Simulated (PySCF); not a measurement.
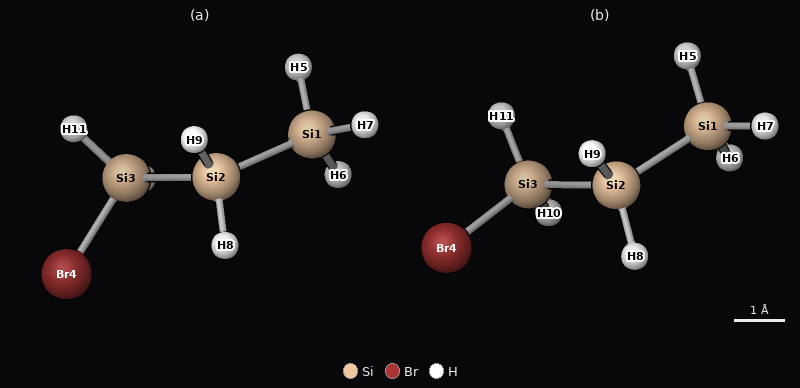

The structure of Si$_{3}$H$_{7}$Br before (left) and after (right) a relaxation, at one scale.

Style: ball-and-stick. Shown from a free direction.

The start comes from GFN2-xTB. Its atoms were then displaced at random by about 0.01 Å.

Method: PySCF 2.14.0, density-fitted response routines, PBE0-D3(BJ)/def2-SVP geometry optimisation, gas phase. 

### What changed between the two?

Br4 moves most after the best rigid fit: 0.87 Å. Largest moves by element: Br 0.87 Å, H 0.80 Å, Si 0.19 Å. Some distances before and after: Si1–Si2 2.293 → 2.346 Å, Si1–H6 1.444 → 1.495 Å, Si2–H9 1.454 → 1.496 Å, Si3–H11 1.454 → 1.493 Å. Among the angles between lasting bonds that change: Br4–Si3–H10 100.5° → 108.2°, Br4–Si3–H11 100.7° → 108.1°, Si2–Si3–H11 118.7° → 111.9°. Among other motions, groups turn about Si2–Si3 by about 35°. The energy falls by 25.8 kJ/mol in 19 geometry steps.

Time and hardware: the PBE0-D3(BJ)/def2-SVP geometry optimisation behind this (11 atoms in its input) took 3.6 min on one thread of Arm Neoverse N1, with a peak memory of 0.52 GiB. The host was shared with other jobs.
